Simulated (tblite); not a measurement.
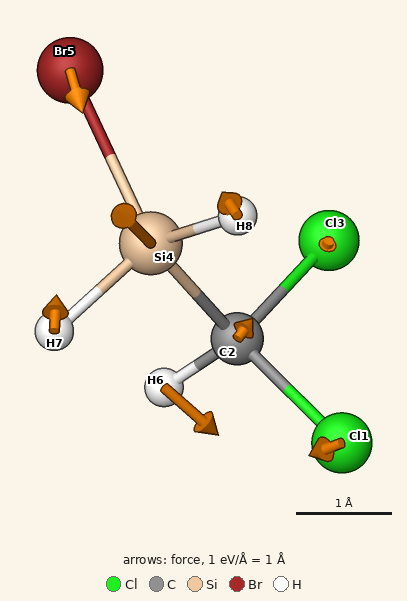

Starting geometry of CH₃BrCl₂Si with the computed forces as orange arrows. The picture is a ball-and-stick view, seen from a free direction.

Level of theory: GFN2-xTB geometry optimisation, gas phase in tblite. 

### Is this structure relaxed? If not, where do the atoms go?

It isn't relaxed: the largest force vector, on Si4, is 1.37 eV/Å. The final displacements have little in common with the starting forces (cosine between the two patterns 0.26). Cl1 moves most after the best rigid fit: 0.56 Å. By element the largest moves are Cl 0.56 Å, H 0.49 Å, Br 0.47 Å, Si 0.09 Å, C 0.02 Å. Near-neighbour distances that change, for instance: C2–Si4 1.875 → 1.917 Å, Si4–H7 1.480 → 1.453 Å, Si4–H8 1.471 → 1.449 Å, Si4–Br5 2.221 → 2.200 Å. Among the angles between lasting bonds that change: H7–Si4–H8 105.5° → 116.9°, Si4–C2–H6 105.9° → 115.5°, Cl1–C2–H6 114.1° → 106.9°. Among other motions, groups turn about C2–Si4 by about 30°. After 47 geometry steps the energy has fallen by 0.222 eV.

Cost: the GFN2-xTB geometry optimisation behind this (8 atoms in its input) took 0.31 s of wall time on one thread of Arm Neoverse V1, with a peak memory of 0.18 GiB. The host was shared with other jobs, which can slow a run.
